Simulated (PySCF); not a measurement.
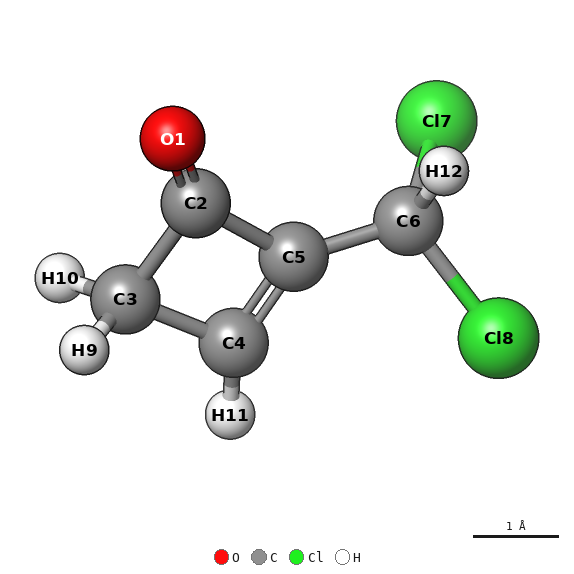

Geometry: a distorted geometry made from a computed GFN2-xTB structure, not a minimum.

What are the angles C2–C3–C4, C2–C3–H10, C3–C2–C5, C3–C4–C5, C3–C4–H11, C4–C5–C6, C5–C4–H11, C5–C6–Cl8, C5–C6–H12, Cl7–C6–Cl8, Cl7–C6–H12, Cl8–C6–H12?

| angle | degrees |
| --- | --- |
| C2–C3–C4 | 87.3 |
| C2–C3–H10 | 120.4 |
| C3–C2–C5 | 82.4 |
| C3–C4–C5 | 95.0 |
| C3–C4–H11 | 117.9 |
| C4–C5–C6 | 132.7 |
| C5–C4–H11 | 145.0 |
| C5–C6–Cl8 | 111.5 |
| C5–C6–H12 | 112.4 |
| Cl7–C6–Cl8 | 105.6 |
| Cl7–C6–H12 | 98.2 |
| Cl8–C6–H12 | 107.9 |

Timing: the PBE0/pcSseg-1 NMR shielding run behind this (12 atoms in its input) needed 46 s of wall time on one thread (processor not recorded).
